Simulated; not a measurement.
**C₂H₈AlB (SMILES C[BH][AlH][CH3]): density, localisation and related maps**

| atom | x (Å) | y (Å) | z (Å) |
| --- | --- | --- | --- |
| C | -1.7789 | 1.4026 | -0.2306 |
| B | -0.6542 | 0.8896 | 0.7204 |
| Al | 0.3456 | -0.9905 | 0.6258 |
| C | 1.9250 | -1.3299 | -0.4888 |
| H | -2.3097 | 0.6591 | -0.8273 |
| H | -2.4975 | 2.0760 | 0.2455 |
| H | -1.2240 | 2.0388 | -0.9442 |
| H | -0.2900 | 1.6886 | 1.5501 |
| H | -0.1814 | -2.2148 | 1.5138 |
| H | 2.2684 | -0.4592 | -1.0516 |
| H | 1.7146 | -2.1314 | -1.2062 |
| H | 2.7589 | -1.6843 | 0.1271 |

Geometry: PBE0-D4/def2-TZVP.

Theory: RKS PBE0-D4/def2-TZVPP.

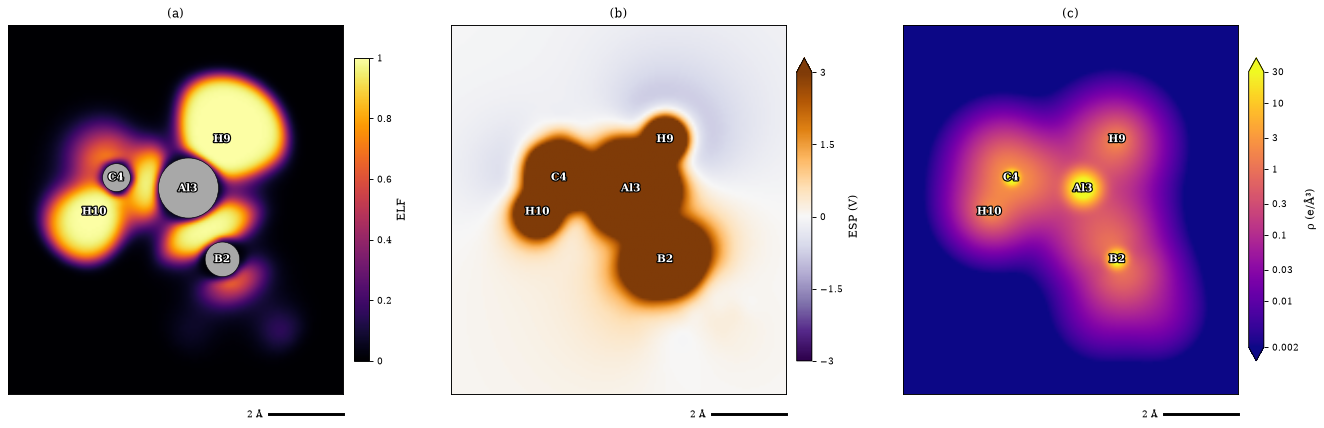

Figure 1. (a) ELF; (b) molecular electrostatic potential; (c) electron density on the plane of atoms B2, Al3 and H9. Grey discs cover the atomic cores in the ELF map.

Question: What does the map show?

Answer:
- The plane passes through B, Al, C and H nuclei.
- C–Al (1.96 Å): ρ at the midpoint is about 0.7 e/Å³; the ELF peaks at about 0.95 between the atoms: a polar covalent bond.
- Al–B (2.13 Å): ρ is about 0.59 e/Å³ halfway; the ELF peaks at about 1 between the atoms, as expected for a covalent bond.
- C–H (1.09 Å): the density is about 1.9 e/Å³ at the midpoint; the ELF climbs to about 1 towards the hydrogen, as it does in any bond to H; a covalent bond by its length.
- Al–H (1.60 Å): ρ at the midpoint is about 0.53 e/Å³; the ELF climbs to about 1 towards the hydrogen.
- In this plane, outside the dense part of the molecule, the potential is most negative (−0.8 V) near H9.

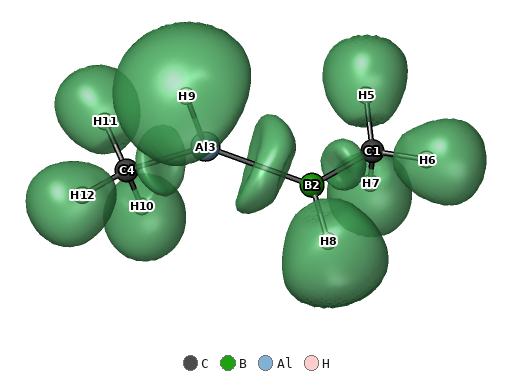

Figure 2. Isosurface of the electron localisation function at 0.85 (green), seen from one side. Core shells and regions of very low density are left out.

Question: Describe the localisation domains.

Answer: The ELF exceeds this value in one region between bonded Al–B atoms (shared pairs), one region between bonded Al–C atoms (shared pairs), one region between bonded B–C atoms (shared pairs) and eight regions around hydrogen nuclei. Profiles from the grid: C–B (1.56 Å): the ELF peaks at about 0.95 between the atoms (a covalent bond).

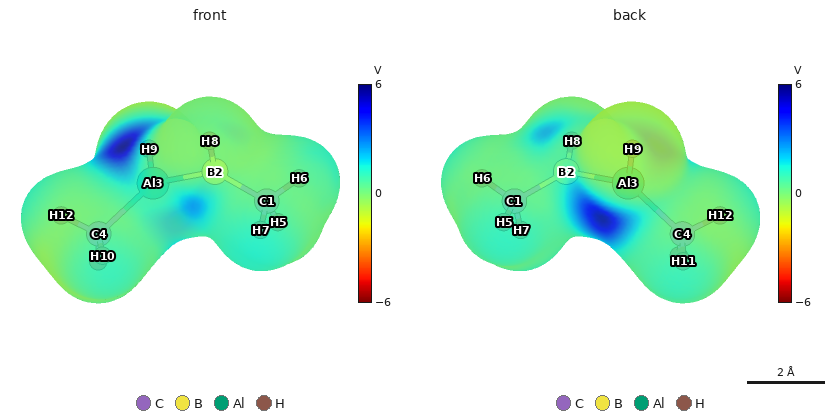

Figure 3. The electrostatic potential painted on the density surface at 0.004 e/bohr³, seen from the front and from behind; the colour scale runs from red (negative) to blue (positive).

Question: Which sites attract a positive test charge, and which a negative one?

Answer: A positive charge is drawn to the negative regions and a negative charge to the positive ones. The most negative region (about −0.7 V) lies over H9, the most positive (about +5.3 V) over Al3.

The PBE0-D4/def2-TZVPP single point behind this (12 atoms in its input) took 12 s (wall time) on 2 threads of AMD EPYC. Launch command: `dft run in.yaml --threads 2 --pin off --events-out ev --progress --plain --max-ram 4352MiB`. The host was shared, and the program was a development build.
